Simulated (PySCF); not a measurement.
Geometry relaxation of C3H9O2Si

The run: geometry relaxation of C3H9O2Si, multiplicity 2, SMILES [CH2]C(C)(O)O[SiH3]. Method and program: PBE0-D3(BJ)/def2-SVP geometry optimisation, gas phase (PySCF 2.14.0).

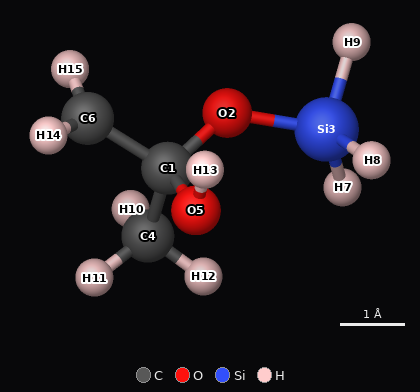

*The starting structure (ball-and-stick view, seen at a tilt; atoms are numbered from 1 in the order of the input).*

Bond lengths as drawn: C–C 1.52 Å, C–H 1.06 to 1.13 Å, C–O 1.37 to 1.39 Å, H–O 0.96 Å, H–Si 1.45 to 1.47 Å and O–Si 1.61 Å.

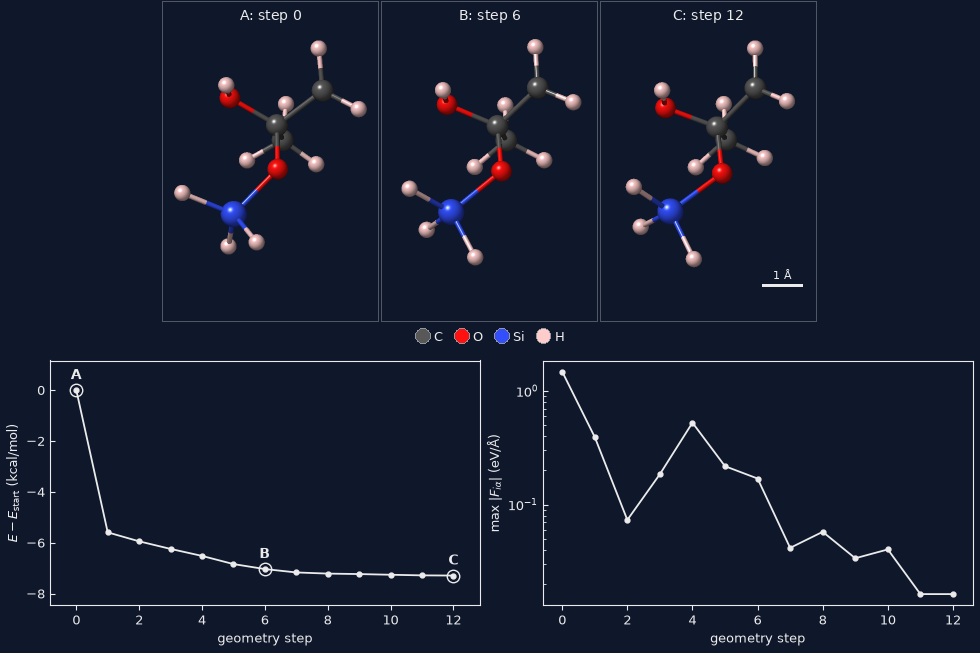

*Frames of the relaxation (ball-and-stick view, seen at an oblique angle) above the curves, on which the letters mark them (steps are counted from 0).*

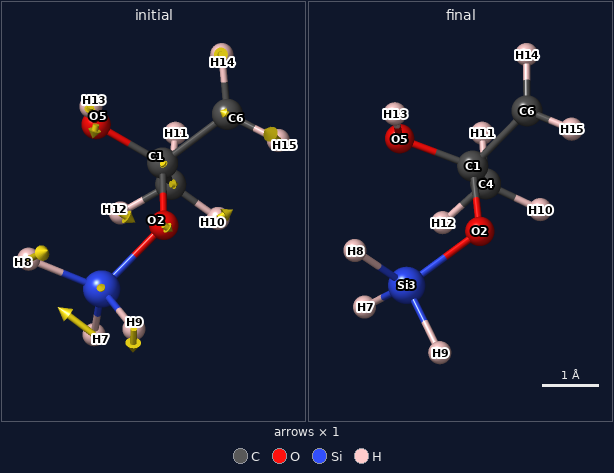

*Before (left) and after (right) the relaxation, at one scale (ball-and-stick view, seen at an oblique angle). The yellow arrows give the displacements, at true length.*

The atom that moves furthest after the best rigid fit is H7 (0.83 Å). Largest moves by element: H 0.83 Å, O 0.28 Å, C 0.16 Å, Si 0.13 Å. Among the contacts that change: O2–Si3 1.611 → 1.676 Å, Si3–H7 1.454 → 1.493 Å, C1–O2 1.374 → 1.410 Å, C4–H10 1.066 → 1.098 Å. Among the angles that change: C1–O2–Si3 128.6° → 121.7°, O2–Si3–H9 98.3° → 104.1°, H7–Si3–H9 113.0° → 109.5°. The energy falls by 7.29 kcal/mol in 12 geometry steps. Largest force component: 1.5 eV/Å at the start, 0.016 eV/Å at the end. (Atoms are counted from 1 in the order of the input.)

The input and output of the run follow.

Input file:
```
{"job": {"xc": "PBE0", "basis": "def2-SVP", "d3": "d3bj", "grid": 2, "kind": "geom", "shake": 0.01}, "charge": 0, "multiplicity": 2}
C     -0.362124     0.431480     0.058158
O      0.941422     0.130871    -0.254182
Si     1.844508    -1.095394     0.271821
C     -1.296959    -0.585457    -0.574499
O     -0.597572     0.385697     1.427695
C     -0.676201     1.806143    -0.497309
H      1.414327    -2.387916    -0.235284
H      1.916169    -1.157115     1.737583
H      3.128983    -0.662949    -0.278921
H     -1.122680    -0.677796    -1.621802
H     -2.368709    -0.284188    -0.407308
H     -1.150443    -1.537711    -0.069349
H     -0.073807     1.069198     1.857832
H     -1.340998     2.468364     0.042815
H     -0.266839     2.071400    -1.442580
```

The first line tells a small driver script what to run in PySCF; the rest is the geometry in Å.

Command:
```bash
OMP_NUM_THREADS=1 python <driver script> task.json out
```

What the program printed:
```
step   0  E = -558.91887664  max force = 0.028801
step   1  E = -558.92778443  max force = 0.007641
step   2  E = -558.92834600  max force = 0.001425
step   3  E = -558.92882059  max force = 0.003604
step   4  E = -558.92925847  max force = 0.010231
step   5  E = -558.92976990  max force = 0.004235
step   6  E = -558.93008271  max force = 0.003299
step   7  E = -558.93029373  max force = 0.000809
step   8  E = -558.93036690  max force = 0.001119
step   9  E = -558.93039594  max force = 0.000655
step  10  E = -558.93043899  max force = 0.000783
step  11  E = -558.93047765  max force = 0.000318
step  12  E = -558.93048953  max force = 0.000317
optimisation converged
```

Trajectory as extended XYZ (Å, eV, eV/Å), 13 frames, from step=0 to step=12:
```
15
Properties=species:S:1:pos:R:3:forces:R:3 step=0 energy=-15208.95731
C    -0.3621    0.4315    0.0582   -1.4810   1.0807  -0.5046
O     0.9414    0.1309   -0.2542   -0.4132   1.3932  -0.6959
Si    1.8445   -1.0954    0.2718    1.2329  -0.5382   0.5298
C    -1.2970   -0.5855   -0.5745   -1.3459   0.4839   1.3239
O    -0.5976    0.3857    1.4277   -0.0539  -0.3419   0.3685
C    -0.6762    1.8061   -0.4973    0.2395  -0.7866   0.9874
H     1.4143   -2.3879   -0.2353   -0.2053  -0.7439  -0.2929
H     1.9162   -1.1571    1.7376    0.0310  -0.0688   0.4951
H     3.1290   -0.6630   -0.2789    0.6784  -0.2854  -0.1138
H    -1.1227   -0.6778   -1.6218    0.2828  -0.1109  -1.1405
H    -2.3687   -0.2842   -0.4073    0.8069  -0.2185  -0.1175
H    -1.1504   -1.5377   -0.0693    0.0387  -0.5275   0.0748
H    -0.0738    1.0692    1.8578    0.0870   0.1331  -0.0515
H    -1.3410    2.4684    0.0428   -0.2590   0.1589   0.0895
H    -0.2668    2.0714   -1.4426    0.3611   0.3719  -0.9522
15
Properties=species:S:1:pos:R:3:forces:R:3 step=1 energy=-15209.19970
C    -0.4495    0.4471    0.0520    0.1861  -0.2832   0.2585
O     0.8783    0.1394   -0.3271    0.2166  -0.0266  -0.1214
Si    1.8573   -1.1074    0.2143   -0.1815   0.0256  -0.0039
C    -1.4144   -0.6012   -0.4887    0.3929  -0.1168  -0.2391
O    -0.5757    0.3978    1.4469   -0.0637   0.0725  -0.0014
C    -0.7279    1.8121   -0.4746   -0.0582   0.2232  -0.0860
H     1.3776   -2.4298   -0.2934   -0.0175  -0.0260   0.0530
H     1.9312   -1.1444    1.7057    0.0200  -0.0135  -0.0191
H     3.2200   -0.8629   -0.3399   -0.0800   0.0879  -0.0174
H    -1.2726   -0.7077   -1.5749   -0.0567   0.0105   0.0753
H    -2.4432   -0.3158   -0.2789   -0.3427   0.0897   0.0721
H    -1.2169   -1.5726   -0.0067    0.0052   0.0567  -0.0007
H    -0.0546    1.1252    1.8100    0.0016  -0.0126  -0.0132
H    -1.4736    2.4394    0.0219   -0.0015  -0.0622  -0.0537
H    -0.3022    2.1193   -1.4339   -0.0207  -0.0253   0.0970
15
Properties=species:S:1:pos:R:3:forces:R:3 step=2 energy=-15209.21498
C    -0.4389    0.4432    0.0534    0.0169  -0.0733   0.0190
O     0.8861    0.1365   -0.3347    0.0326   0.0724  -0.0173
Si    1.8474   -1.1108    0.2239   -0.0290  -0.0177  -0.0010
C    -1.4013   -0.5974   -0.5068   -0.0476   0.0199  -0.0209
O    -0.5756    0.3870    1.4468    0.0236  -0.0037  -0.0484
C    -0.7279    1.8150   -0.4646    0.0117   0.0287   0.0351
H     1.3403   -2.4463   -0.2203   -0.0188  -0.0019   0.0460
H     1.9733   -1.1018    1.7112    0.0081  -0.0086   0.0021
H     3.1851   -0.8773   -0.3855   -0.0050   0.0142  -0.0147
H    -1.2651   -0.6896   -1.5927   -0.0162   0.0171   0.0128
H    -2.4417   -0.3140   -0.2893    0.0495  -0.0274  -0.0013
H    -1.2009   -1.5720   -0.0359   -0.0128  -0.0063   0.0044
H    -0.0546    1.1113    1.8156    0.0040   0.0010   0.0038
H    -1.4959    2.4177    0.0247   -0.0358  -0.0175  -0.0314
H    -0.2965    2.1372   -1.4132    0.0188   0.0031   0.0117
15
Properties=species:S:1:pos:R:3:forces:R:3 step=3 energy=-15209.22789
C    -0.4306    0.4326    0.0450   -0.0954   0.0723  -0.1499
O     0.8916    0.1329   -0.3538   -0.0796   0.1094  -0.0065
Si    1.8431   -1.1003    0.2449    0.0611  -0.0606   0.0267
C    -1.3965   -0.5904   -0.5434   -0.1853   0.0549   0.1086
O    -0.5671    0.3454    1.4352    0.0480  -0.0569   0.0137
C    -0.7275    1.8178   -0.4405    0.0510  -0.0857   0.0835
H     1.2776   -2.4522   -0.0556   -0.0110   0.0123   0.0190
H     2.0603   -0.9894    1.7172    0.0197   0.0113   0.0113
H     3.1408   -0.9324   -0.4618    0.0288  -0.0400  -0.0051
H    -1.2733   -0.6470   -1.6316    0.0179   0.0112  -0.0368
H    -2.4386   -0.3148   -0.3075    0.1573  -0.0427  -0.0234
H    -1.1952   -1.5787   -0.1035   -0.0014  -0.0262  -0.0075
H    -0.0427    1.0589    1.8198   -0.0039   0.0103   0.0133
H    -1.5270    2.3857    0.0379   -0.0478   0.0040  -0.0145
H    -0.2813    2.1706   -1.3696    0.0407   0.0265  -0.0322
15
Properties=species:S:1:pos:R:3:forces:R:3 step=4 energy=-15209.23981
C    -0.4145    0.3846    0.0059   -0.3094   0.4277  -0.5261
O     0.8957    0.1035   -0.4344   -0.3010   0.1277   0.0662
Si    1.8406   -1.0421    0.3219    0.2031  -0.2055   0.0550
C    -1.4015   -0.5616   -0.6729   -0.4141   0.0794   0.3726
O    -0.5413    0.1722    1.3814    0.1603  -0.1605   0.2143
C    -0.7198    1.8128   -0.3495    0.0883  -0.3183   0.1493
H     1.1227   -2.3249    0.5936    0.0128   0.0046  -0.1146
H     2.4082   -0.5744    1.6209    0.0150   0.0896   0.0194
H     2.9379   -1.2231   -0.6621    0.1214  -0.1452   0.0533
H    -1.3212   -0.4864   -1.7605    0.0791   0.0043  -0.1355
H    -2.4395   -0.3128   -0.3693    0.3320  -0.0623  -0.0873
H    -1.2004   -1.5943   -0.3544    0.0520  -0.0635  -0.0274
H    -0.0060    0.8409    1.8274   -0.0617   0.0732   0.0263
H    -1.6089    2.2721    0.0824   -0.0579   0.0700   0.0194
H    -0.2184    2.2723   -1.1978    0.0800   0.0788  -0.0848
15
Properties=species:S:1:pos:R:3:forces:R:3 step=5 energy=-15209.25373
C    -0.4238    0.4096    0.0212   -0.1393   0.1646  -0.2178
O     0.8923    0.1217   -0.4013   -0.1119   0.0817  -0.0263
Si    1.8409   -1.0710    0.2823    0.0861  -0.0528   0.0884
C    -1.3976   -0.5782   -0.6130   -0.1959   0.0378   0.1653
O    -0.5462    0.2504    1.4070    0.0542  -0.0915   0.0917
C    -0.7274    1.8187   -0.3882    0.0747  -0.1286   0.0506
H     1.1763   -2.4097    0.2843   -0.0031   0.0082  -0.0331
H     2.2387   -0.7505    1.6859    0.0320   0.0294  -0.0072
H     3.0524   -1.0928   -0.5804    0.0273  -0.0611   0.0101
H    -1.2994   -0.5605   -1.7044    0.0352   0.0017  -0.0526
H    -2.4347   -0.3240   -0.3366    0.1369  -0.0253  -0.0299
H    -1.1860   -1.5921   -0.2417    0.0170  -0.0184  -0.0229
H    -0.0296    0.9514    1.8247   -0.0235   0.0177   0.0070
H    -1.5788    2.3306    0.0636   -0.0343  -0.0021   0.0071
H    -0.2434    2.2351   -1.2709    0.0444   0.0385  -0.0304
15
Properties=species:S:1:pos:R:3:forces:R:3 step=6 energy=-15209.26224
C    -0.4243    0.4004    0.0103   -0.0879   0.1272  -0.1696
O     0.8888    0.1143   -0.4220   -0.0805   0.0404  -0.0309
Si    1.8417   -1.0586    0.2942    0.0606  -0.0307   0.0822
C    -1.4032   -0.5748   -0.6345   -0.1333   0.0247   0.1229
O    -0.5374    0.2150    1.3958    0.0450  -0.0688   0.0800
C    -0.7244    1.8168   -0.3703    0.0396  -0.0970   0.0367
H     1.1520   -2.3799    0.3976    0.0008   0.0005  -0.0354
H     2.3005   -0.6634    1.6603    0.0225   0.0222  -0.0126
H     3.0216   -1.1591   -0.6065    0.0190  -0.0439   0.0086
H    -1.3136   -0.5327   -1.7265    0.0261  -0.0025  -0.0365
H    -2.4365   -0.3288   -0.3432    0.0878  -0.0132  -0.0208
H    -1.1845   -1.5961   -0.2880    0.0151  -0.0114  -0.0199
H    -0.0317    0.9178    1.8238   -0.0262   0.0184   0.0045
H    -1.5908    2.3101    0.0743   -0.0225   0.0074   0.0003
H    -0.2245    2.2578   -1.2326    0.0341   0.0267  -0.0093
15
Properties=species:S:1:pos:R:3:forces:R:3 step=7 energy=-15209.26798
C    -0.4282    0.3793   -0.0121   -0.0064   0.0097  -0.0028
O     0.8773    0.0925   -0.4672   -0.0338  -0.0361  -0.0064
Si    1.8459   -1.0318    0.3145    0.0052  -0.0046   0.0079
C    -1.4207   -0.5708   -0.6708    0.0215   0.0052  -0.0042
O    -0.5204    0.1441    1.3734    0.0351  -0.0004   0.0364
C    -0.7167    1.8083   -0.3341   -0.0009   0.0287  -0.0416
H     1.1252   -2.3068    0.6042    0.0142  -0.0085  -0.0219
H     2.4200   -0.4956    1.5863   -0.0141   0.0041  -0.0001
H     2.9607   -1.2888   -0.6383    0.0068   0.0036  -0.0011
H    -1.3495   -0.4845   -1.7629   -0.0009  -0.0102   0.0027
H    -2.4447   -0.3400   -0.3490   -0.0211   0.0082   0.0052
H    -1.1873   -1.6045   -0.3736    0.0039   0.0008  -0.0014
H    -0.0505    0.8598    1.8208   -0.0268   0.0163  -0.0001
H    -1.6054    2.2842    0.0870    0.0002  -0.0253   0.0089
H    -0.1721    2.2932   -1.1456    0.0172   0.0083   0.0184
15
Properties=species:S:1:pos:R:3:forces:R:3 step=8 energy=-15209.26997
C    -0.4296    0.3845   -0.0076    0.0542  -0.0096   0.0037
O     0.8766    0.0941   -0.4585   -0.0023  -0.0576  -0.0115
Si    1.8478   -1.0403    0.3056   -0.0075   0.0277   0.0018
C    -1.4217   -0.5727   -0.6563    0.0340   0.0007  -0.0195
O    -0.5236    0.1652    1.3807    0.0178   0.0025  -0.0036
C    -0.7145    1.8100   -0.3458   -0.0486   0.0107   0.0062
H     1.1447   -2.3383    0.5293   -0.0006  -0.0037  -0.0016
H     2.3819   -0.5388    1.6082   -0.0070  -0.0047  -0.0007
H     2.9890   -1.2469   -0.6284   -0.0031   0.0089  -0.0040
H    -1.3462   -0.5025   -1.7495   -0.0044  -0.0049   0.0084
H    -2.4461   -0.3353   -0.3414   -0.0292   0.0071   0.0078
H    -1.1910   -1.6028   -0.3446   -0.0006   0.0029   0.0023
H    -0.0588    0.8888    1.8204   -0.0111   0.0051  -0.0002
H    -1.6008    2.2831    0.0833    0.0009   0.0201  -0.0185
H    -0.1739    2.2907   -1.1628    0.0074  -0.0051   0.0295
15
Properties=species:S:1:pos:R:3:forces:R:3 step=9 energy=-15209.27076
C    -0.4305    0.3831   -0.0077    0.0241  -0.0068   0.0337
O     0.8742    0.0905   -0.4612   -0.0067  -0.0321  -0.0167
Si    1.8492   -1.0408    0.3024   -0.0096   0.0292  -0.0007
C    -1.4240   -0.5745   -0.6530    0.0168  -0.0001  -0.0170
O    -0.5215    0.1652    1.3814    0.0117  -0.0009  -0.0048
C    -0.7160    1.8091   -0.3452   -0.0061   0.0212  -0.0245
H     1.1537   -2.3447    0.5159   -0.0025  -0.0015   0.0032
H     2.3742   -0.5413    1.6092   -0.0030  -0.0071   0.0010
H     2.9954   -1.2363   -0.6282   -0.0057   0.0100  -0.0029
H    -1.3507   -0.5071   -1.7465   -0.0037  -0.0012   0.0071
H    -2.4480   -0.3360   -0.3365   -0.0172   0.0030   0.0036
H    -1.1929   -1.6041   -0.3400   -0.0022   0.0026   0.0041
H    -0.0641    0.8944    1.8197   -0.0053  -0.0003  -0.0011
H    -1.6011    2.2914    0.0765   -0.0026  -0.0192  -0.0020
H    -0.1641    2.2898   -1.1542    0.0121   0.0035   0.0168
15
Properties=species:S:1:pos:R:3:forces:R:3 step=10 energy=-15209.27193
C    -0.4312    0.3775   -0.0117    0.0156  -0.0061   0.0403
O     0.8682    0.0796   -0.4742    0.0055  -0.0129  -0.0186
Si    1.8519   -1.0366    0.2999   -0.0091   0.0178  -0.0107
C    -1.4314   -0.5757   -0.6524   -0.0045  -0.0013  -0.0111
O    -0.5132    0.1558    1.3785   -0.0031   0.0076  -0.0142
C    -0.7139    1.8061   -0.3417   -0.0015   0.0074  -0.0149
H     1.1661   -2.3438    0.5249   -0.0012   0.0011   0.0084
H     2.3763   -0.5206    1.6001    0.0006  -0.0085   0.0052
H     2.9969   -1.2331   -0.6322   -0.0053   0.0106  -0.0002
H    -1.3651   -0.5075   -1.7462   -0.0020   0.0033   0.0049
H    -2.4531   -0.3350   -0.3286   -0.0022  -0.0028  -0.0018
H    -1.2002   -1.6062   -0.3428   -0.0047   0.0027   0.0070
H    -0.0717    0.8946    1.8168    0.0055  -0.0054  -0.0006
H    -1.6070    2.2835    0.0682   -0.0046  -0.0182  -0.0027
H    -0.1390    2.3001   -1.1259    0.0110   0.0047   0.0090
15
Properties=species:S:1:pos:R:3:forces:R:3 step=11 energy=-15209.27299
C    -0.4322    0.3681   -0.0171   -0.0122   0.0096   0.0163
O     0.8594    0.0632   -0.4938    0.0036   0.0071  -0.0064
Si    1.8568   -1.0288    0.2958    0.0029  -0.0067  -0.0128
C    -1.4444   -0.5763   -0.6520   -0.0142  -0.0051   0.0083
O    -0.5019    0.1413    1.3737   -0.0106   0.0037  -0.0122
C    -0.7106    1.8001   -0.3366   -0.0010  -0.0072  -0.0008
H     1.1872   -2.3403    0.5437   -0.0001   0.0031   0.0059
H     2.3824   -0.4890    1.5858    0.0019  -0.0026   0.0048
H     2.9983   -1.2243   -0.6405    0.0014   0.0030   0.0026
H    -1.3881   -0.5058   -1.7460    0.0027   0.0035  -0.0018
H    -2.4623   -0.3309   -0.3181    0.0124  -0.0026  -0.0043
H    -1.2162   -1.6087   -0.3467   -0.0037  -0.0007   0.0043
H    -0.0752    0.8884    1.8124    0.0151  -0.0061   0.0000
H    -1.6188    2.2668    0.0515   -0.0063  -0.0061  -0.0046
H    -0.1006    2.3148   -1.0796    0.0082   0.0071   0.0007
15
Properties=species:S:1:pos:R:3:forces:R:3 step=12 energy=-15209.27331
C    -0.4333    0.3651   -0.0188   -0.0163   0.0072  -0.0019
O     0.8554    0.0576   -0.5013    0.0048   0.0153  -0.0008
Si    1.8588   -1.0254    0.2928    0.0054  -0.0113  -0.0068
C    -1.4498   -0.5767   -0.6506   -0.0131  -0.0034   0.0129
O    -0.4974    0.1363    1.3720   -0.0105   0.0058  -0.0032
C    -0.7109    1.7981   -0.3351   -0.0008  -0.0138   0.0039
H     1.1962   -2.3390    0.5487    0.0003   0.0015   0.0009
H     2.3833   -0.4787    1.5805    0.0020   0.0013   0.0015
H     3.0001   -1.2178   -0.6441    0.0025  -0.0014   0.0020
H    -1.3966   -0.5060   -1.7447    0.0027   0.0010  -0.0030
H    -2.4659   -0.3289   -0.3135    0.0101  -0.0015  -0.0042
H    -1.2234   -1.6097   -0.3455   -0.0014  -0.0004   0.0015
H    -0.0697    0.8829    1.8104    0.0131  -0.0048   0.0005
H    -1.6274    2.2587    0.0405   -0.0040  -0.0005  -0.0048
H    -0.0857    2.3221   -1.0587    0.0051   0.0049   0.0015
```

Summary:

- outcome: converged
- total energy: −558.930490 hartree
- ⟨S²⟩: 0.755
- dipole moment: 1.32 D
- point group: C1
- hardware: 1 CPU thread, shared host
- wall time: 4 min
- peak memory: 0.77 GiB

Hardware: one thread of Arm Neoverse V1. The machine was shared with other jobs.
